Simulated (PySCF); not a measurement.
**BrF3Zr (ZrBrF3): density, localisation and related maps**

```xyz
5

Zr    0.0170   -0.0210   -0.1206
Br   -0.1615   -0.0770    2.3707
F     1.8357   -0.0488   -0.6234
F    -0.7717    1.5531   -0.8024
F    -0.8446   -1.5168   -0.8863
```

Geometry: PBE0-D3(BJ)/def2-SVP; core potentials replace the inner electrons of Zr.

Theory: wB97X-D/def2-SVPD, SCF density, gas phase, scalar-relativistic core potentials on the heavy atoms (PySCF).

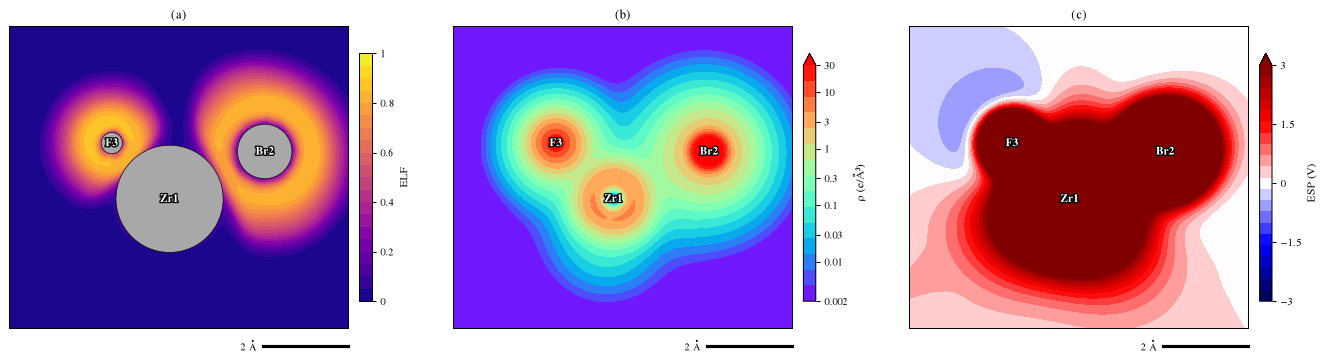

Figure 1. (a) electron localisation function; (b) electron density; (c) electrostatic potential on the plane of atoms Br2, Zr1 and F3. Grey discs cover the atomic cores in the ELF map.

Read the bonding off the picture.

Atoms in the plane: Zr, Br and F.
Zr–F (1.89 Å): ρ at the midpoint is about 0.96 e/Å³; the ELF peaks at about 0.85 in the valence shell of F, 0.5 Å from its nucleus, and drops to about 0.20 between the two atoms.
Zr–Br (2.50 Å): the density is about 0.53 e/Å³ at the midpoint; the ELF peaks at about 0.80 in the valence shell of Br, 1.0 Å from its nucleus, and is about 0.45 at the midpoint.
In this plane, outside the dense part of the molecule, the potential is most negative (−0.7 V) near F3.

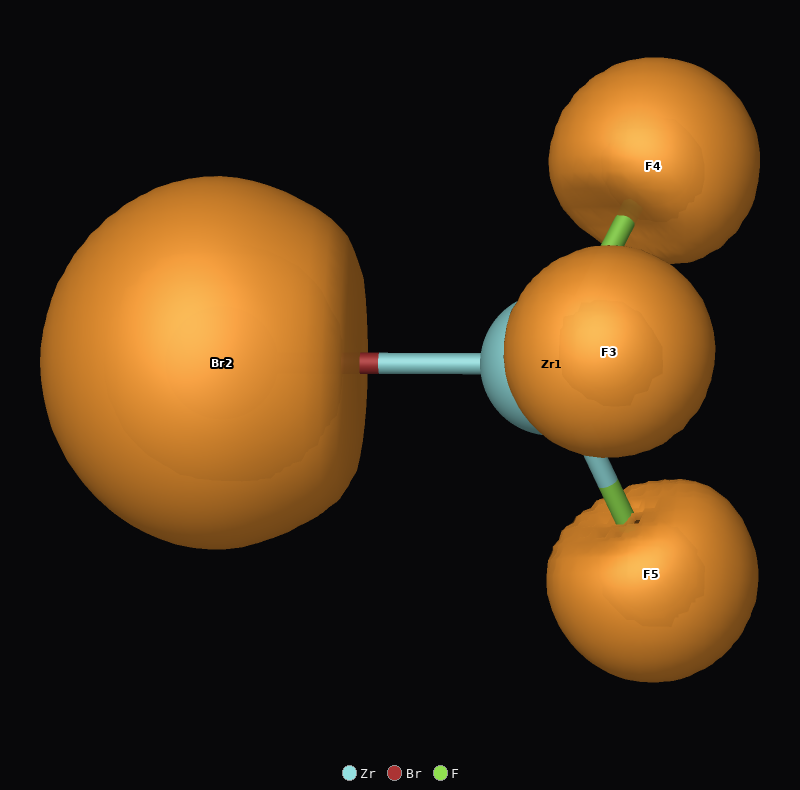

Figure 2. Isosurface of the ELF at 0.75 (orange), seen across its widest extent. Only the valence region is drawn (cores and ρ < 0.01 e/Å³ removed).

What do the ELF domains correspond to?

The ELF exceeds this value in one region wrapped around Br (its valence shell) and three regions wrapped around F (the valence shell of each).

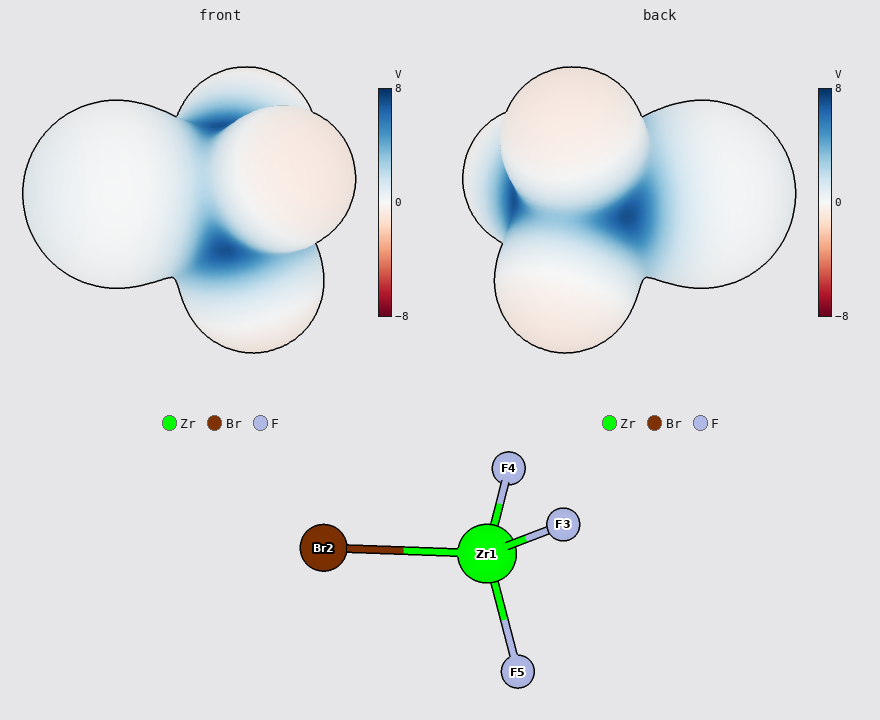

Figure 3. The molecular electrostatic potential painted on the density surface at 0.004 e/bohr³, seen from the front and from behind; the colour scale runs from red (negative) to blue (positive). The bare structure is drawn below in the same view.

Which sites attract a positive test charge, and which a negative one?

A positive charge is drawn to the negative regions and a negative charge to the positive ones. The most negative region (about −0.7 V) lies over F3, F4 and F5, the most positive (about +6.7 V) over Zr1. Br2 shows a σ-hole: about +0.6 V at the tip opposite its bond, against about +0.1 V on its flanks.

What dipole moment does the calculation give?

Its dipole moment is 0.06 D.

Time and hardware: the TDDFT wB97X-D/def2-SVPD run behind this (5 atoms in its input) took 78 s of wall time on one thread of Arm Neoverse V1, with a peak memory of 0.78 GiB. The host was shared with other jobs, which can slow a run.
